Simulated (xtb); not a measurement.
# Geometry relaxation of CH7BrP2Si (part 1 of 4)

- system: CH7BrP2Si, SMILES C[Si](P)(P)Br
- method: GFN1-xTB (xtb 6.7.1)

The geometry comes from this level: GFN2-xTB.

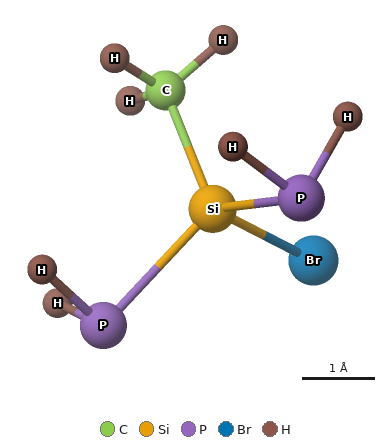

**Figure 1.** The structure as given in the input (ball-and-stick view, seen at a tilt).

## The input (mol.xyz)
```
12

C     -1.03239     1.04523     0.21737
Si     0.35746    -0.09326    -0.45969
P      2.30411    -0.04162     0.68310
P     -0.24156    -2.23412    -0.85361
Br     0.83073     0.77894    -2.48659
H     -0.68538     2.07226     0.30553
H     -1.36379     0.71707     1.19945
H     -1.89399     1.04329    -0.44628
H      1.70188    -0.30646     1.90196
H      2.25271     1.32668     0.88310
H     -1.47942    -1.88678    -1.36519
H     -0.75037    -2.42123     0.42085
```

Run on 1 thread of Intel Xeon @ 2.50GHz (Skylake/Cascade Lake), 128 GiB of memory available, shared host.

Command:
```bash
xtb mol.xyz --ohess vtight --gfn1 --parallel 1 > run.log 2> xtb.err
```

## What the program printed
```
* xtb version 6.7.1
   ID    Z sym.   atoms
    1    6 C      1
    2   14 Si     2
    3   15 P      3, 4
    4   35 Br     5
    5    1 H      6-12

           -------------------------------------------------
          |                Calculation Setup                |
           -------------------------------------------------

          program call               : xtb mol.xyz --ohess vtight --gfn1 --parallel 1
          coordinate file            : mol.xyz
          omp threads                :                     1

########################################################################
[WARNING] Please study the warnings concerning your input carefully
-1- prog_main_parseArguments: The use of '--gfn1' is discouraged, please use '--gfn 1' next time
########################################################################

           -------------------------------------------------
          |                 G F N 1 - x T B                 |
           -------------------------------------------------

      * Hamiltonian:
        H0-scaling (s, p, d)           1.850000    2.250000    2.000000
        zeta-weighting                 0.000000
      * Dispersion:
        s8                             2.400000
        a1                             0.630000
        a2                             5.000000
        s9                             0.000000
      * Repulsion:
        kExp                           1.500000
        rExp                           1.000000
      * Coulomb:
        alpha                          2.000000
        third order                    atomic
        anisotropic                    false
      * Halogen bond correction:
        rad-scale                      1.300000
        damping                        0.440000

          ...................................................
          :                      SETUP                      :
          :.................................................:
          :  # basis functions                  58          :
          :  # atomic orbitals                  54          :
          :  # shells                           28          :
          :  # electrons                        32          :
          :  # halogen bonds                     2          :
          :  max. iterations                   250          :
          :  Hamiltonian                  GFN1-xTB          :
          :  restarted?                      false          :
          :  GBSA solvation                  false          :
          :  PC potential                    false          :
          :  electronic temp.          300.0000000     K    :
          :  accuracy                    1.0000000          :
          :  -> integral cutoff          0.2500000E+02      :
          :  -> integral neglect         0.1000000E-07      :
          :  -> SCF convergence          0.1000000E-05 Eh   :
          :  -> wf. convergence          0.2000000E-04 e    :
          :  Broyden damping             0.4000000          :
          :  net charge                          0          :
          :  unpaired electrons                  0          :
          ...................................................

 iter      E             dE          RMSdq      gap      omega  full diag
   1    -16.9544311 -0.169544E+02  0.610E+00    4.45       0.0  T
   2    -17.0323137 -0.778826E-01  0.379E+00    4.94       1.0  T
   3    -17.0605754 -0.282617E-01  0.221E+00    4.88       1.0  T
   4    -17.0833827 -0.228074E-01  0.268E-01    5.02       1.0  T
   5    -17.0843611 -0.978372E-03  0.984E-02    4.96       1.0  T
   6    -17.0844974 -0.136253E-03  0.214E-02    4.98       1.3  T
   7    -17.0844987 -0.131090E-05  0.887E-03    4.98       3.3  T
   8    -17.0844990 -0.302678E-06  0.134E-03    4.98      21.6  T
   9    -17.0844990 -0.529162E-08  0.114E-03    4.98      25.3  T
  10    -17.0844990 -0.239291E-07  0.244E-04    4.98     118.4  T
  11    -17.0844990 -0.815064E-09  0.875E-05    4.98     329.8  T
  12    -17.0844990 -0.890843E-10  0.410E-05    4.98     703.4  T

   *** convergence criteria satisfied after 12 iterations ***

         #    Occupation            Energy/Eh            Energy/eV
      -------------------------------------------------------------
         1        2.0000           -0.7259416             -19.7539
       ...           ...                  ...                  ...
        10        2.0000           -0.4621130             -12.5747
        11        2.0000           -0.4526450             -12.3171
        12        2.0000           -0.4388934             -11.9429
        13        2.0000           -0.4327568             -11.7759
        14        2.0000           -0.4302213             -11.7069
        15        2.0000           -0.3972309             -10.8092
        16        2.0000           -0.3800926             -10.3428 (HOMO)
        17                         -0.1972328              -5.3670 (LUMO)
        18                         -0.1762135              -4.7950
        19                         -0.1714236              -4.6647
        20                         -0.1601497              -4.3579
        21                         -0.1597521              -4.3471
       ...                                ...                  ...
        54                          1.3232641              36.0078
      -------------------------------------------------------------
                  HL-Gap            0.1828598 Eh            4.9759 eV
             Fermi-level           -0.2886627 Eh           -7.8549 eV

 SCC (total)                   0 d,  0 h,  0 min,  0.046 sec
 SCC setup                      ...        0 min,  0.000 sec (  0.446%)
 Dispersion                     ...        0 min,  0.000 sec (  0.215%)
 classical contributions        ...        0 min,  0.000 sec (  0.099%)
 integral evaluation            ...        0 min,  0.011 sec ( 23.420%)
 iterations                     ...        0 min,  0.012 sec ( 26.883%)
 molecular gradient             ...        0 min,  0.022 sec ( 48.120%)
 printout                       ...        0 min,  0.000 sec (  0.746%)

         :::::::::::::::::::::::::::::::::::::::::::::::::::::
         ::                     SUMMARY                     ::
         :::::::::::::::::::::::::::::::::::::::::::::::::::::
         :: total energy             -16.960218798353 Eh    ::
         :: gradient norm              0.025182871597 Eh/a0 ::
         :: HOMO-LUMO gap              4.975868250999 eV    ::
         ::.................................................::
         :: SCC energy               -17.084499012401 Eh    ::
         :: -> electrostatic           0.003647395317 Eh    ::
         :: repulsion energy           0.130964021152 Eh    ::
         :: dispersion energy         -0.006683803718 Eh    ::
         :: halogen bond corr.        -0.000000003386 Eh    ::
         :: add. restraining           0.000000000000 Eh    ::
         :: total charge               0.000000000000 e     ::
         :::::::::::::::::::::::::::::::::::::::::::::::::::::

      -----------------------------------------------------------
     |                   =====================                   |
     |                        A N C O P T                        |
     |                   =====================                   |
     |               Approximate Normal Coordinate               |
     |                Rational Function Optimizer                |
      -----------------------------------------------------------
      -----------------------------------------------------------
     |                   =====================                   |
     |                        A N C O P T                        |
     |                   =====================                   |
     |               Approximate Normal Coordinate               |
     |                Rational Function Optimizer                |
      -----------------------------------------------------------

          ...................................................
          :                      SETUP                      :
          :.................................................:
          :   optimization level         verytight          :
          :   max. optcycles                   240          :
          :   ANC micro-cycles                  20          :
          :   degrees of freedom                30          :
          :.................................................:
          :   RF solver                   davidson          :
          :   write xtbopt.log                true          :
          :   linear?                        false          :
          :   energy convergence         0.1000000E-06 Eh   :
          :   grad. convergence          0.2000000E-03 Eh/α :
          :   maxmium RF displ.          1.0000000          :
          :   Hlow (freq-cutoff)         0.1000000E-01      :
          :   Hmax (freq-cutoff)         5.0000000          :
          :   S6 in model hess.         20.0000000          :
          ...................................................

generating ANC from exact Hessian ...
Using Lindh-Hessian (1995)
 Shifting diagonal of input Hessian by    1.0419571388257573E-002
 Lowest  eigenvalues of input Hessian
    0.010000    0.000000    0.000000    0.010229    0.000000    0.000000
    0.000000    0.000000    0.010677    0.010785    0.011354    0.011664
    0.012018    0.012433    0.012511    0.012623    0.014603    0.016419
 Highest eigenvalues
    0.681372    0.697894    0.698346    0.878398    1.076476    1.079978

........................................................................
.............................. CYCLE    1 ..............................
........................................................................

 iter      E             dE          RMSdq      gap      omega  full diag
   1    -17.0844990 -0.170845E+02  0.215E-05    4.98       0.0  T
   2    -17.0844990 -0.331823E-11  0.137E-05    4.98    2101.1  T
   3    -17.0844990 -0.458300E-11  0.328E-06    4.98    8814.2  T
     SCC iter.                  ...        0 min,  0.005 sec
     gradient                   ...        0 min,  0.022 sec
 * total energy  :   -16.9602188 Eh     change       -0.2963674E-10 Eh
   gradient norm :     0.0251825 Eh/α   predicted     0.0000000E+00 (-100.00%)
   displ. norm   :     0.3976086 α      lambda       -0.5212518E-02
   maximum displ.:     0.3487940 α      in ANC's #11, #10, #13, ...

........................................................................
.............................. CYCLE    2 ..............................
........................................................................

 iter      E             dE          RMSdq      gap      omega  full diag
   1    -17.0791285 -0.170791E+02  0.110E-01    4.68       0.0  T
   2    -17.0792203 -0.917872E-04  0.449E-02    4.65       1.0  T
   3    -17.0792246 -0.428905E-05  0.362E-02    4.66       1.0  T
   4    -17.0792308 -0.621997E-05  0.670E-03    4.66       4.3  T
   5    -17.0792309 -0.122842E-06  0.133E-03    4.66      21.6  T
   6    -17.0792309 -0.770125E-08  0.444E-04    4.66      65.0  T
   7    -17.0792309 -0.951285E-09  0.179E-04    4.66     161.3  T
   8    -17.0792309 -0.486065E-09  0.560E-05    4.66     515.9  T
     SCC iter.                  ...        0 min,  0.009 sec
     gradient                   ...        0 min,  0.021 sec
 * total energy  :   -16.9600111 Eh     change        0.2076860E-03 Eh
   gradient norm :     0.0187196 Eh/α   predicted    -0.3018290E-02 (*******%)
   displ. norm   :     0.2502750 α      lambda       -0.3543651E-02
   maximum displ.:     0.1938915 α      in ANC's #11, #7, #5, ...

........................................................................
.............................. CYCLE    3 ..............................
........................................................................

 iter      E             dE          RMSdq      gap      omega  full diag
   1    -17.0802678 -0.170803E+02  0.968E-02    4.83       0.0  T
   2    -17.0803298 -0.619717E-04  0.281E-02    4.85       1.0  T
   3    -17.0803458 -0.160958E-04  0.316E-02    4.84       1.0  T
   4    -17.0803510 -0.513830E-05  0.916E-03    4.85       3.2  T
   5    -17.0803514 -0.442880E-06  0.267E-03    4.85      10.8  T
   6    -17.0803516 -0.131571E-06  0.488E-04    4.85      59.2  T
   7    -17.0803516 -0.160703E-08  0.726E-05    4.85     397.7  T
   8    -17.0803516 -0.128466E-10  0.260E-05    4.85    1110.8  T
     SCC iter.                  ...        0 min,  0.008 sec
     gradient                   ...        0 min,  0.019 sec
 * total energy  :   -16.9618115 Eh     change       -0.1800432E-02 Eh
   gradient norm :     0.0051769 Eh/α   predicted    -0.1882811E-02 (   4.58%)
   displ. norm   :     0.1466799 α      lambda       -0.4140427E-03
   maximum displ.:     0.1169031 α      in ANC's #10, #5, #3, ...

........................................................................
.............................. CYCLE    4 ..............................
........................................................................
```

The xtb run behind this (12 atoms in its input) needed 2.5 s of wall time on one thread of Intel Xeon Platinum 8259CL (Skylake/Cascade Lake). The machine was shared, so the time is rough.
